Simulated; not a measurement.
## MgSi₃₂C₃₂ (charge +2): geometry relaxation (part 1 of 2)

The run: geometry relaxation of MgSi₃₂C₃₂ (defect cell, 65 atoms in the cell, total charge +2). Method and program: DFT, PBEsol, PAW, plane waves.

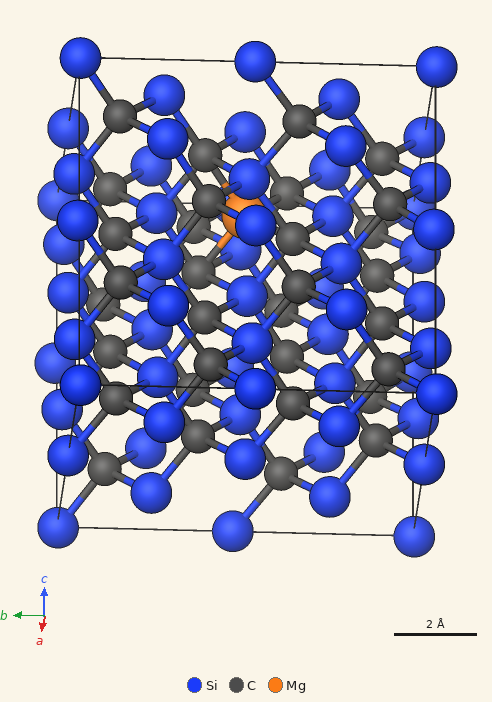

*The input geometry (ball-and-stick view of the cell of the calculation, seen at an oblique angle). An atom can appear more than once, as a periodic image.*

Near neighbours in the periodic cell (some may lie outside the picture): Si has 4 C at 1.80 to 1.95 Å; C has 4 Si at 1.80 to 1.95 Å; C has 1 Mg at 1.86 to 1.94 Å and 4 Si at 1.83 to 1.93 Å; Mg has 4 C at 1.86 to 1.94 Å.

Results in brief

| quantity | value |
| --- | --- |
| outcome | converged |
| electrons treated | 264 |
| free energy | −29727.3740 eV |
| Fermi energy | 10.572 eV |
| largest force (length of the vector) at the end | 0.027 eV/Å |
| hardware | 1 × NVIDIA H100 80GB HBM3, 4 threads of AMD EPYC, 65 GiB of memory available, shared host |
| wall time | 8 s (CPU time 11 s) |
| peak memory | 1.2 GiB |

The cell is charged and computed with a neutralising background, so its energy and pressure depend on the cell and aren't those of a real crystal. The k-point mesh is coarse for a cell of this size, so the results may not be converged.

Input
```yaml
crystal:
  lattice:
    - [8.713706, 0.000000, 0.000000]
    - [0.000000, 8.713706, 0.000000]
    - [0.000000, 0.000000, 8.713706]
  atoms:
    - { symbol: Si, position: [0.001982, 0.996404, 0.998933] }
    - { symbol: Si, position: [0.998067, 0.004553, 0.500191] }
    - { symbol: Si, position: [0.002908, 0.505763, 0.001893] }
    - { symbol: Si, position: [0.000247, 0.504285, 0.499709] }
    - { symbol: Si, position: [0.499100, 0.999939, 0.000241] }
    - { symbol: Si, position: [0.497296, 0.999945, 0.497315] }
    - { symbol: Si, position: [0.497499, 0.503096, 0.002281] }
    - { symbol: Si, position: [0.499075, 0.497370, 0.501426] }
    - { symbol: Si, position: [0.251662, 0.254555, 0.002110] }
    - { symbol: Si, position: [0.249022, 0.248406, 0.498930] }
    - { symbol: Si, position: [0.250235, 0.745520, 0.000283] }
    - { symbol: Si, position: [0.254510, 0.747291, 0.500380] }
    - { symbol: Si, position: [0.751522, 0.249094, 0.004348] }
    - { symbol: Si, position: [0.747220, 0.254818, 0.499659] }
    - { symbol: Si, position: [0.752567, 0.750195, 0.003193] }
    - { symbol: Si, position: [0.747996, 0.748344, 0.501014] }
    - { symbol: Si, position: [0.251569, 0.997274, 0.247489] }
    - { symbol: Si, position: [0.253126, 0.998413, 0.754239] }
    - { symbol: Si, position: [0.251103, 0.498341, 0.249724] }
    - { symbol: Si, position: [0.251821, 0.506795, 0.751313] }
    - { symbol: Si, position: [0.750938, 0.000858, 0.250911] }
    - { symbol: Si, position: [0.747519, 0.996063, 0.754770] }
    - { symbol: Si, position: [0.751836, 0.500665, 0.249784] }
    - { symbol: Si, position: [0.749927, 0.499694, 0.753123] }
    - { symbol: Si, position: [0.994629, 0.249827, 0.247560] }
    - { symbol: Si, position: [0.999863, 0.251792, 0.749375] }
    - { symbol: Si, position: [0.001341, 0.750004, 0.248427] }
    - { symbol: Si, position: [0.997307, 0.752059, 0.756558] }
    - { symbol: Si, position: [0.501073, 0.250661, 0.242481] }
    - { symbol: Si, position: [0.497807, 0.256378, 0.751818] }
    - { symbol: Si, position: [0.501037, 0.748539, 0.247078] }
    - { symbol: Si, position: [0.502232, 0.751387, 0.749427] }
    - { symbol: C, position: [0.123755, 0.124083, 0.124400] }
    - { symbol: C, position: [0.122720, 0.119511, 0.629059] }
    - { symbol: C, position: [0.121254, 0.623303, 0.124137] }
    - { symbol: C, position: [0.124664, 0.628201, 0.624984] }
    - { symbol: C, position: [0.624603, 0.128091, 0.124879] }
    - { symbol: C, position: [0.624311, 0.124271, 0.628703] }
    - { symbol: C, position: [0.628579, 0.627165, 0.125487] }
    - { symbol: C, position: [0.627442, 0.625513, 0.626443] }
    - { symbol: C, position: [0.372649, 0.376541, 0.121838] }
    - { symbol: C, position: [0.370488, 0.377387, 0.623462] }
    - { symbol: C, position: [0.375687, 0.873036, 0.124461] }
    - { symbol: C, position: [0.376043, 0.875008, 0.627768] }
    - { symbol: C, position: [0.875156, 0.378267, 0.125793] }
    - { symbol: C, position: [0.873261, 0.377724, 0.623207] }
    - { symbol: C, position: [0.874744, 0.873678, 0.126065] }
    - { symbol: C, position: [0.874058, 0.877725, 0.628528] }
    - { symbol: C, position: [0.372917, 0.126326, 0.373083] }
    - { symbol: C, position: [0.374949, 0.125845, 0.877442] }
    - { symbol: C, position: [0.375871, 0.624585, 0.379044] }
    - { symbol: C, position: [0.375870, 0.622814, 0.874889] }
    - { symbol: C, position: [0.875313, 0.128244, 0.367481] }
    - { symbol: C, position: [0.877356, 0.125130, 0.872298] }
    - { symbol: C, position: [0.876478, 0.626088, 0.375818] }
    - { symbol: C, position: [0.873143, 0.623676, 0.872759] }
    - { symbol: C, position: [0.125176, 0.375994, 0.370381] }
    - { symbol: C, position: [0.124703, 0.373890, 0.875593] }
    - { symbol: C, position: [0.127489, 0.875488, 0.370573] }
    - { symbol: C, position: [0.124959, 0.877942, 0.877399] }
    - { symbol: C, position: [0.624440, 0.377656, 0.374282] }
    - { symbol: C, position: [0.629166, 0.377514, 0.875484] }
    - { symbol: C, position: [0.626303, 0.873532, 0.376440] }
    - { symbol: C, position: [0.627306, 0.873954, 0.873879] }
    - { symbol: Mg, position: [0.497117, 0.502366, 0.747818] }
  symmetry: { detect: false }
kpoints:
  mp_grid: { grid: [1, 1, 1], shift: [0.25, 0.25, 0.25] }
hamiltonian:
  xc: pbesol
total_charge: 2
scf:
  occupations: { method: fermi_dirac, width: 0.01 }
relax:
  f_tol: 0.03
  max_steps: 80
  escape_saddle: false
  adjacent_minimum: "off"
output:
  forces: true
  eigenvalues: true
  populations: true
  charged_corrections: { epsilon: 9.7 }
```

Run as:
```bash
dft run in.yaml --threads 4 --pin off --max-ram 61750MiB --runs-dir r --events-out ev --progress --plain --backend cuda --devices 0, --max-vram 37GiB
```

What the program printed
```
Pseudopotentials: kind: paw
Functional definition: PBEsol
  exchange = pbesol_x
  correlation = pbesol_c
Crystal: 65 atoms, lattice volume = 661.620 Å³
Basis set: ecut = 420 eV, 13037 PW (Γ), exchange–correlation on 120×120×120 points (8 copies of the dense FFT grid, shifted against one another)
Bands: 197, of which v1, the nominal top of the filled ones, is band 132 counted from 1 (131 counted from 0)
Symmetry: 1 space group operations
k-points: 1
Non-local potential: Si, projectors of the file, l = 0: 2, l = 1: 2, l = 2: 2
Non-local potential: C, projectors of the file, l = 0: 2, l = 1: 2, l = 2: 1
Non-local potential: Mg, projectors of the file, l = 0: 3, l = 1: 2, l = 2: 1
PAW form: soft (Blöchl's): semilocal exchange-correlation on the pseudo side does not see the compensation charge
PAW frozen core: Si, regenerated for the run's functional, and the local potential with it (the file was generated under x = pbe(κ = 0.804, μ = 0.2195149727645171), c = pbe(β = 0.06672455060314922))
PAW frozen core: C, regenerated for the run's functional, and the local potential with it (the file was generated under x = pbe(κ = 0.804, μ = 0.2195149727645171), c = pbe(β = 0.06672455060314922))
PAW frozen core: Mg, regenerated for the run's functional, and the local potential with it (the file was generated under x = pbe(κ = 0.804, μ = 0.2195149727645171), c = pbe(β = 0.06672455060314922))
PAW one-centre angular grid: Si, 110 points (default); XC on 64 Gauss nodes
PAW one-centre angular grid: C, 110 points (default); XC on 64 Gauss nodes
PAW one-centre angular grid: Mg, 110 points (default); XC on 64 Gauss nodes
Initial density: superposition of atomic densities (neutral atoms scaled as one to the charged cell's electrons: chi_scale 0, normalization atom), corrected by the library's trained network
Initial wavefunctions: pseudopotential atomic-orbital guess
Functional: x = pbesol(κ = 0.804, μ = 0.12345679012345678), c = pbesol(β = 0.046)
SCF iter   1: F=—  HF=-29723.157929 eV  |F-HF|=—  |Δ(HF+E_count)|=         —  Δρ=6.90e-3  dr2=3.86e-1  ethr=1.77e-3  ⟨swp⟩=6.0  Hψ=893  notcnv=0  defer=30
preconditioner: auto → Resta (q_TF=auto, 2.341 Å⁻¹)  ε∞=4.8  [insulator: Δε(μ)=1.969 eV  Ē_g=11.843 eV  σ=0.010 eV  W_gap=1.00  n_scr=146 (ndim 8)  ℏωp=23.1 eV  f_vac=0.000  D(μ)=0.00/eV (n_scr^D=0)  ε∞_Penn≈4.8]
SCF iter   2: F=—  HF=-29723.057454 eV  |F-HF|=—  |Δ(HF+E_count)|=   1.00e-1  Δρ=3.29e-3  dr2=8.09e-2  ethr=1.46e-4  ⟨swp⟩=2.0  Hψ=364  notcnv=0  defer=59
SCF iter   3: F=—  HF=-29723.030621 eV  |F-HF|=—  |Δ(HF+E_count)|=   2.68e-2  Δρ=7.43e-4  dr2=3.96e-3  ethr=3.06e-5  ⟨swp⟩=3.0  Hψ=282  notcnv=0  defer=59
SCF iter   4: F=—  HF=-29723.029818 eV  |F-HF|=—  |Δ(HF+E_count)|=   8.03e-4  Δρ=1.45e-4  dr2=1.31e-4  ethr=1.50e-6  ⟨swp⟩=2.0  Hψ=276  notcnv=0  defer=59
iter 5 did not close the SCF: its close was put off for the readings that it lacked (scf_convergence_deferred on its scf_iter line)
SCF iter   5: F=-29723.029817 eV  HF=-29723.029827 eV  |F-HF|=9.91e-6  |Δ(HF+E_count)|=   8.96e-6  Δρ=5.07e-5  dr2=1.96e-5  ethr=4.95e-8  ⟨swp⟩=2.0  Hψ=270  notcnv=0  defer=59
SCF iter   6: F=-29723.029825 eV  HF=-29723.029825 eV  |F-HF|=1.50e-7  |Δ(HF+E_count)|=   1.57e-6  Δρ=1.19e-5  dr2=1.04e-6  ethr=7.43e-9  ⟨swp⟩=12.0  Hψ=1119  notcnv=0
SCF 1 converged in 6 iterations: F = -29723.029825 eV  dr2 = 1.04e-6
  greatest PAW one-centre occupation: 1.003 electrons in one spin orbital (limit 2), on the Mg atom at site 64 (counted from 0), in its partial waves of l = 1
relax step   1: F+E_penalty+E_count = -29723.02982501 eV  Δ(F+E_penalty+E_count) = +0.000e0 eV  max|allowed force component| = 7.479e0 eV/Å  Δτ_max = 0.0000 Å  (6 SCF iters, dr2 threshold 2.25e-5 eV, accepted)
Initial density: handed on by an earlier stage of this run
Initial wavefunctions: those handed on with the density
iter 1 solved again at ethr=2.14e-4 eV; its pass at ethr=3.10e-3 eV (dr2=5.66e-1 eV) is discarded
SCF iter   1: F=—  HF=-29726.654687 eV  |F-HF|=—  |Δ(HF+E_count)|=         —  Δρ=9.27e-3  dr2=5.68e-1  ethr=2.14e-4  ⟨swp⟩=1.0  Hψ=684  notcnv=0  defer=59
preconditioner: auto → Resta (q_TF=auto, 2.341 Å⁻¹)  ε∞=4.8  [insulator: Δε(μ)=2.243 eV  Ē_g=11.887 eV  σ=0.010 eV  W_gap=1.00  n_scr=146 (ndim 8)  ℏωp=23.1 eV  f_vac=0.000  D(μ)=0.00/eV (n_scr^D=0)  ε∞_Penn≈4.8]
SCF iter   2: F=—  HF=-29726.519673 eV  |F-HF|=—  |Δ(HF+E_count)|=   1.35e-1  Δρ=4.25e-3  dr2=1.06e-1  ethr=2.14e-4  ⟨swp⟩=2.0  Hψ=203  notcnv=0  defer=59
SCF iter   3: F=—  HF=-29726.487832 eV  |F-HF|=—  |Δ(HF+E_count)|=   3.18e-2  Δρ=1.24e-3  dr2=8.20e-3  ethr=4.01e-5  ⟨swp⟩=2.0  Hψ=237  notcnv=0  defer=59
SCF iter   4: F=—  HF=-29726.486701 eV  |F-HF|=—  |Δ(HF+E_count)|=   1.13e-3  Δρ=2.33e-4  dr2=4.55e-4  ethr=3.11e-6  ⟨swp⟩=2.0  Hψ=307  notcnv=0  defer=59
SCF iter   5: F=-29726.486643 eV  HF=-29726.486647 eV  |F-HF|=3.78e-6  |Δ(HF+E_count)|=   5.43e-5  Δρ=5.02e-5  dr2=1.62e-5  ethr=3.79e-8  ⟨swp⟩=12.0  Hψ=1139  notcnv=0
SCF 2 converged in 5 iterations: F = -29726.486643 eV  dr2 = 1.62e-5
  greatest PAW one-centre occupation: 1.002 electrons in one spin orbital (limit 2), on the Mg atom at site 64 (counted from 0), in its partial waves of l = 1
relax step   2: F+E_penalty+E_count = -29726.48664321 eV  Δ(F+E_penalty+E_count) = -3.457e0 eV  max|allowed force component| = 3.014e0 eV/Å  Δτ_max = 0.1345 Å  (5 SCF iters, dr2 threshold 1.00e-4 eV, accepted)
SCF iter   1: F=—  HF=-29727.535228 eV  |F-HF|=—  |Δ(HF+E_count)|=         —  Δρ=8.15e-3  dr2=6.03e-1  ethr=1.01e-3  ⟨swp⟩=4.0  Hψ=525  notcnv=0  defer=59
preconditioner: auto → Resta (q_TF=auto, 2.341 Å⁻¹)  ε∞=4.8  [insulator: Δε(μ)=2.299 eV  Ē_g=11.896 eV  σ=0.010 eV  W_gap=1.00  n_scr=146 (ndim 8)  ℏωp=23.1 eV  f_vac=0.000  D(μ)=0.00/eV (n_scr^D=0)  ε∞_Penn≈4.8]
SCF iter   2: F=—  HF=-29727.375927 eV  |F-HF|=—  |Δ(HF+E_count)|=   1.59e-1  Δρ=3.49e-3  dr2=9.13e-2  ethr=2.29e-4  ⟨swp⟩=3.0  Hψ=326  notcnv=0  defer=59
SCF iter   3: F=—  HF=-29727.346602 eV  |F-HF|=—  |Δ(HF+E_count)|=   2.93e-2  Δρ=7.31e-4  dr2=2.82e-3  ethr=3.46e-5  ⟨swp⟩=3.0  Hψ=352  notcnv=0  defer=59
  greatest PAW one-centre occupation: 1.001 electrons in one spin orbital (limit 2), on the Mg atom at site 64 (counted from 0), in its partial waves of l = 1
relax step   3: F+E_penalty+E_count = -29727.34601481 eV  Δ(F+E_penalty+E_count) = -8.594e-1 eV  max|allowed force component| = 3.984e-1 eV/Å  Δτ_max = 0.0783 Å  (5 SCF iters, dr2 threshold 1.00e-4 eV, accepted)
SCF iter   1: F=—  HF=-29727.373677 eV  |F-HF|=—  |Δ(HF+E_count)|=         —  Δρ=1.69e-3  dr2=2.52e-2  ethr=1.81e-4  ⟨swp⟩=3.0  Hψ=454  notcnv=0  defer=59
preconditioner: auto → Resta (q_TF=auto, 2.341 Å⁻¹)  ε∞=4.8  [insulator: Δε(μ)=2.300 eV  Ē_g=11.875 eV  σ=0.010 eV  W_gap=1.00  n_scr=146 (ndim 8)  ℏωp=23.1 eV  f_vac=0.000  D(μ)=0.00/eV (n_scr^D=0)  ε∞_Penn≈4.8]
SCF iter   2: F=—  HF=-29727.367157 eV  |F-HF|=—  |Δ(HF+E_count)|=   6.52e-3  Δρ=8.14e-4  dr2=4.84e-3  ethr=9.54e-6  ⟨swp⟩=3.0  Hψ=351  notcnv=0  defer=59
SCF iter   3: F=—  HF=-29727.364987 eV  |F-HF|=—  |Δ(HF+E_count)|=   2.17e-3  Δρ=1.41e-4  dr2=1.19e-4  ethr=1.83e-6  ⟨swp⟩=2.0  Hψ=262  notcnv=0  defer=59
SCF iter   4: F=—  HF=-29727.364967 eV  |F-HF|=—  |Δ(HF+E_count)|=   1.99e-5  Δρ=4.27e-5  dr2=1.03e-5  ethr=4.51e-8  ⟨swp⟩=2.0  Hψ=263  notcnv=0  defer=59
SCF iter   5: F=-29727.364966 eV  HF=-29727.364966 eV  |F-HF|=1.15e-7  |Δ(HF+E_count)|=   1.03e-6  Δρ=6.76e-6  dr2=3.48e-7  ethr=3.76e-9  ⟨swp⟩=12.0  Hψ=1038  notcnv=0
SCF 4 converged in 5 iterations: F = -29727.364966 eV  dr2 = 3.48e-7
relax step   4: F+E_penalty+E_count = -29727.36496582 eV  Δ(F+E_penalty+E_count) = -1.895e-2 eV  max|allowed force component| = 2.621e-1 eV/Å  Δτ_max = 0.0249 Å  (5 SCF iters, dr2 threshold 9.92e-6 eV, accepted)
SCF iter   1: F=—  HF=-29727.376475 eV  |F-HF|=—  |Δ(HF+E_count)|=         —  Δρ=8.37e-4  dr2=5.68e-3  ethr=2.10e-5  ⟨swp⟩=3.0  Hψ=490  notcnv=0  defer=59
preconditioner: auto → Resta (q_TF=auto, 2.341 Å⁻¹)  ε∞=4.8  [insulator: Δε(μ)=2.297 eV  Ē_g=11.873 eV  σ=0.010 eV  W_gap=1.00  n_scr=146 (ndim 8)  ℏωp=23.1 eV  f_vac=0.000  D(μ)=0.00/eV (n_scr^D=0)  ε∞_Penn≈4.8]
SCF iter   2: F=—  HF=-29727.374994 eV  |F-HF|=—  |Δ(HF+E_count)|=   1.48e-3  Δρ=4.05e-4  dr2=1.15e-3  ethr=2.15e-6  ⟨swp⟩=1.0  Hψ=227  notcnv=0  defer=59
SCF iter   3: F=—  HF=-29727.373960 eV  |F-HF|=—  |Δ(HF+E_count)|=   1.03e-3  Δρ=8.01e-5  dr2=3.54e-5  ethr=4.34e-7  ⟨swp⟩=2.0  Hψ=256  notcnv=0  defer=59
SCF iter   4: F=-29727.373952 eV  HF=-29727.373953 eV  |F-HF|=1.01e-6  |Δ(HF+E_count)|=   6.74e-6  Δρ=2.15e-5  dr2=2.94e-6  ethr=1.63e-9  ⟨swp⟩=12.0  Hψ=1039  notcnv=0
SCF 5 converged in 4 iterations: F = -29727.373952 eV  dr2 = 2.94e-6
relax step   5: F+E_penalty+E_count = -29727.37395240 eV  Δ(F+E_penalty+E_count) = -8.987e-3 eV  max|allowed force component| = 2.600e-2 eV/Å  Δτ_max = 0.0132 Å  (4 SCF iters, dr2 threshold 4.29e-6 eV, accepted)
iter 1 solved again at ethr=1.12e-9 eV; its pass at ethr=3.10e-3 eV (dr2=2.96e-6 eV) is discarded
SCF iter   1: F=—  HF=-29727.373784 eV  |F-HF|=—  |Δ(HF+E_count)|=         —  Δρ=2.15e-5  dr2=2.96e-6  ethr=1.12e-9  ⟨swp⟩=1.0  Hψ=462  notcnv=0
preconditioner: auto → Resta (q_TF=auto, 2.341 Å⁻¹)  ε∞=4.8  [insulator: Δε(μ)=2.296 eV  Ē_g=11.873 eV  σ=0.010 eV  W_gap=1.00  n_scr=146 (ndim 8)  ℏωp=23.1 eV  f_vac=0.000  D(μ)=0.00/eV (n_scr^D=0)  ε∞_Penn≈4.8]
SCF iter   2: F=—  HF=-29727.373953 eV  |F-HF|=—  |Δ(HF+E_count)|=   1.69e-4  Δρ=1.29e-5  dr2=9.68e-7  ethr=1.12e-9  ⟨swp⟩=2.0  Hψ=262  notcnv=0
SCF iter   3: F=-29727.373953 eV  HF=-29727.373953 eV  |F-HF|=5.65e-8  |Δ(HF+E_count)|=   4.99e-8  Δρ=3.04e-6  dr2=8.73e-8  ethr=3.79e-11  ⟨swp⟩=2.0  Hψ=602  notcnv=0
SCF 6 converged in 3 iterations: F = -29727.373953 eV  dr2 = 8.73e-8
relax step   6: F+E_penalty+E_count = -29727.37395308 eV  Δ(F+E_penalty+E_count) = -6.842e-7 eV  max|allowed force component| = 2.608e-2 eV/Å  Δτ_max = 0.0000 Å  (3 SCF iters, accepted)
```

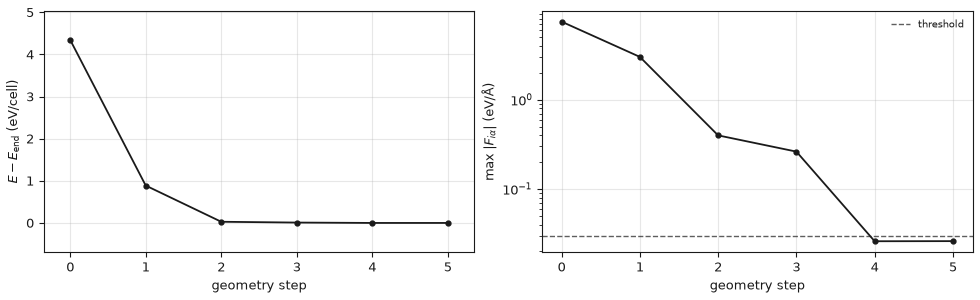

*Progress of the relaxation, step by step (the first geometry is step 0 here and step 1 in the log).*

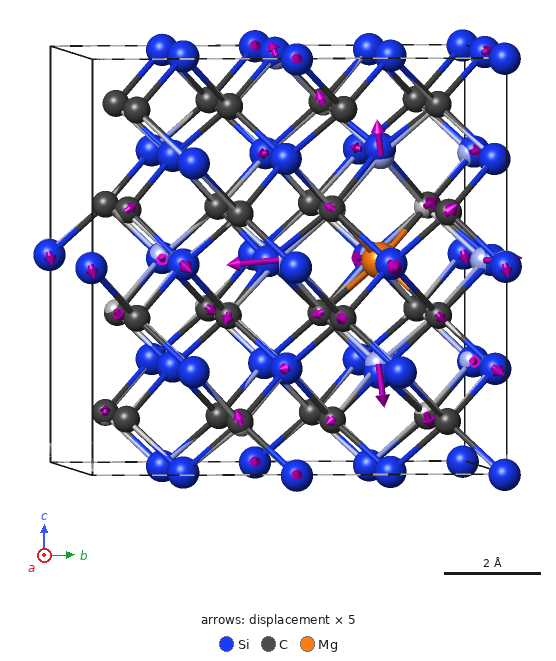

*Start (faint) and end (solid) with the displacements as pink arrows, magnified 5 times (ball-and-stick view of the cell of the calculation (origin shifted), seen at an oblique angle).*

The atom that moves furthest is Si30 (0.22 Å). By element the largest moves are Si 0.22 Å, C 0.08 Å, Mg 0.04 Å. The cell stays as it was. Distances before and after: Si20–C52 1.830 → 2.015 Å, Si24–C62 1.838 → 2.004 Å, Si7–C52 1.856 → 2.003 Å, Si8–C42 1.865 → 2.004 Å. Among the angles that change: C38–Si30–C50 106.6° → 117.6°, C36–Si20–C58 109.0° → 117.6°, C42–Si30–C62 112.3° → 104.6°. After 5 geometry steps the energy has fallen by 4.344 eV per cell of the calculation. Largest force component: 7.5 eV/Å at the start, 0.026 eV/Å at the end. (Atoms are counted from 1 in the order of the input.)
